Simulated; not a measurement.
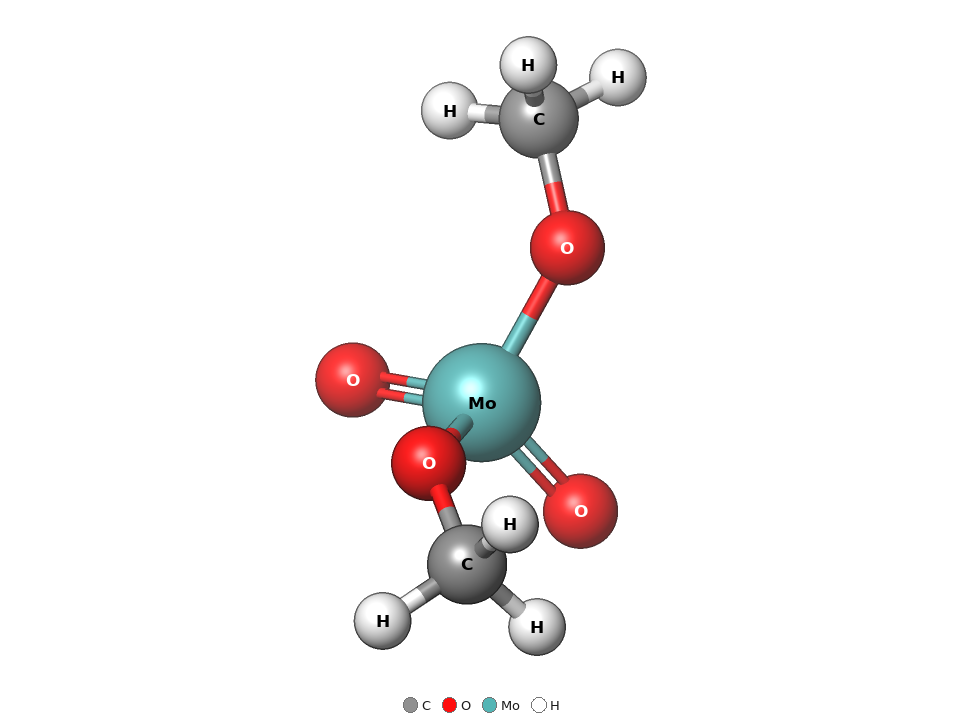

The picture shows the input geometry.

The calculation was set up as follows.

```yaml
crystal:
  periodic: [false, false, false]
  atoms:
    - {symbol: C, position_ang: [-0.290101, 0.413742, 2.678207]}
    - {symbol: O, position_ang: [0.385211, 0.298792, 1.448090]}
    - {symbol: Mo, position_ang: [0.044440, 0.851793, -0.286919]}
    - {symbol: O, position_ang: [1.414819, 1.592878, -0.920170]}
    - {symbol: O, position_ang: [-1.233969, 1.944315, -0.271955]}
    - {symbol: O, position_ang: [-0.397127, -0.603537, -1.344873]}
    - {symbol: C, position_ang: [0.248221, -1.316348, -2.373382]}
    - {symbol: H, position_ang: [-0.625970, -0.575976, 2.998642]}
    - {symbol: H, position_ang: [0.400085, 0.813495, 3.425028]}
    - {symbol: H, position_ang: [-1.155632, 1.077516, 2.595503]}
    - {symbol: H, position_ang: [-0.425513, -1.388972, -3.230529]}
    - {symbol: H, position_ang: [0.483907, -2.323784, -2.020468]}
    - {symbol: H, position_ang: [1.172030, -0.818615, -2.682275]}
basis:
  gaussian: {orbitals: def2-SVP}
hamiltonian: {xc: {name: BLYP}, dispersion: d3bj}
md: {timestep: 0.5 fs, n_steps: 30, ensemble: nve, temperature: 1500, initial_velocities: maxwell_boltzmann, seed: 21}
```

Command:

```sh
dft run in.yaml --threads 2 --pin off --events-out ev --progress --plain --max-ram 32768MiB --backend cpu
```

What the program printed (its end):

```
mean field -12208.44960876 eV, -448.6522479377 hartree, gradient 2.0e-5 eV, S^2 0.000000; 1 other end points of the search recorded, 0 dependent functions left out
the calculation of the forces begins
reference -12208.45005110 eV, -448.6522641932 hartree; 32, 32 occupied and 113, 113 virtual orbitals, 1539 factors
md step    30: t =    15.00 fs  T =   684.8 K  F+E_penalty+E_count = -12209.06511371 eV  E_kin = 0.973721 eV  conserved = -12208.09139293 eV  (39 SCF iters, 13 dispersion substeps)
Total energy: -12209.06555604 eV, -448.6748835827 hartree
Atom 0 at    -0.288150     0.415030     2.758465 Å, force     3.047435     0.524786    -0.718005 eV/Å
Atom 1 at     0.396894     0.109409     1.477459 Å, force    -0.590197     0.930998    -0.394611 eV/Å
Atom 2 at     0.017356     0.863664    -0.274436 Å, force     1.011791     1.948624    -1.106960 eV/Å
Atom 3 at     1.394549     1.676783    -1.035280 Å, force    -1.581501    -1.596654     1.393461 eV/Å
Atom 4 at    -1.194733     2.147614    -0.294728 Å, force     1.041353    -2.180934     0.356406 eV/Å
Atom 5 at    -0.371924    -0.694252    -1.338510 Å, force     0.845389     0.131852    -0.941100 eV/Å
Atom 6 at     0.329355    -1.386469    -2.399589 Å, force    -0.240386    -2.960675    -0.984395 eV/Å
Atom 7 at    -0.386089    -0.510773     3.295516 Å, force    -0.648157    -1.083428     0.330140 eV/Å
Atom 8 at     0.464940     0.998884     3.413068 Å, force    -1.134775    -0.069997    -0.829488 eV/Å
Atom 9 at    -1.198146     0.913210     2.478639 Å, force    -1.013378     0.609739     0.518522 eV/Å
Atom 10 at    -0.051890    -1.212392    -3.483979 Å, force    -0.625743    -0.160959     1.541372 eV/Å
Atom 11 at     0.328115    -2.695023    -2.203563 Å, force    -0.206028     3.595065    -0.352094 eV/Å
Atom 12 at     1.393533    -1.132867    -2.624769 Å, force     0.094199     0.311582     1.186752 eV/Å
Dipole moment:    -0.038318    -0.582067     0.338146 e Å
```

Self-consistency was reached.

Run time: the run behind this (13 atoms in its input) needed 89 s (wall time) on 2 threads of AMD EPYC 7R13. The host was shared, and the program was a development build.
